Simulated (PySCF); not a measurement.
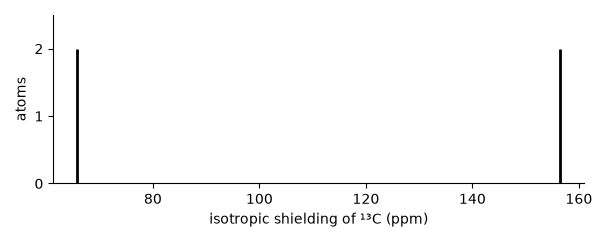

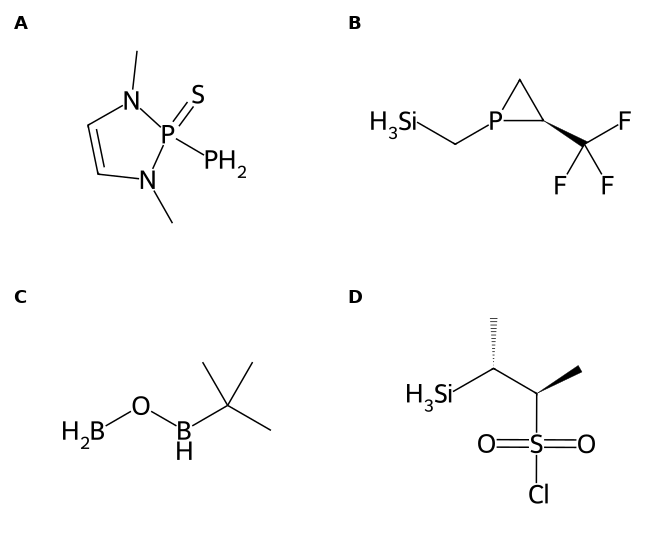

The sticks are computed shieldings of one of the molecules, for one fixed geometry (GFN2-xTB) with near-equal lines merged to their mean. Low shielding means a high chemical shift. Method: GIAO PBE0/pcSseg-1 NMR shielding, non-relativistic, gas phase (PySCF 2.14.0).

Question: Which molecule gives this pattern?

Answer: A, `CN1C=CN(C)P1(P)=S`. Its 4 C atoms give lines at 65.8 (2 atoms), 156.4 (2 atoms) ppm.

The geometry is semi-empirical. Around B, P, Si such bond lengths and angles can be off by a tenth of an ångström or more and by several degrees, and values that hang on the shape move with them.

Timing: 4 timed runs behind this (PBE0/pcSseg-1 NMR shielding; inputs of 17 to 20 atoms) needed 32 to 54 s of wall time each, on one thread (processor not recorded).
